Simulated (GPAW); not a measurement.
# The band structure of NaH

A single layer of NaH with a hexagonal cell, flat; a = 3.648 Å in the plane. The bands below were computed with LDA in GPAW (a plane-wave cutoff of 600 eV). Dots are the computed points. Zero is the top of the valence band.

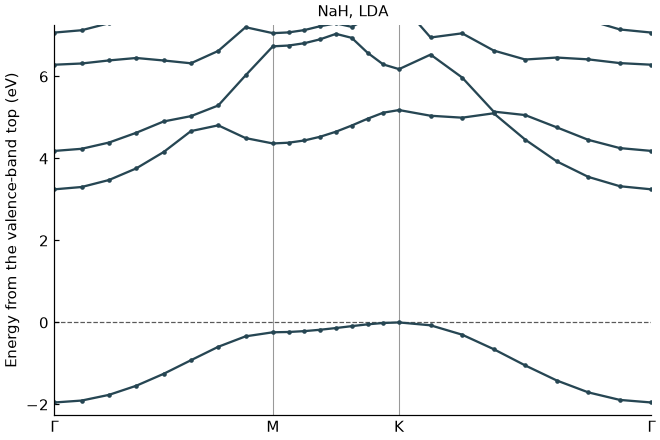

Along this path the valence-band top lies at K and the conduction-band bottom at Γ. That makes an indirect gap of 3.25 eV. Vertical transitions start at 4.61 eV, at M. The uppermost valence band stands alone and spans 2.0 eV. LDA as a rule gives too small a gap, so the measured one is probably larger.

| point | highest filled (eV) | lowest empty (eV) | difference (eV) |
| --- | --- | --- | --- |
| Γ | −1.95 | 3.25 | 5.20 |
| M | −0.24 | 4.37 | 4.61 |
| K | 0.00 | 5.18 | 5.18 |

Measured cost of this study's runs, whether or not they are used above (GPAW, LDA, NaH, 2 atoms, cutoff 600 eV), all on 4 MPI ranks of Arm Neoverse V1, shared host:

| run | k-mesh | wall time |
| --- | --- | --- |
| SCF | 9×9×1 | 5 s |
| bands | – | 6.7 s |

Each time is that of one step. Some steps read the files of earlier runs, which need not all be listed here.
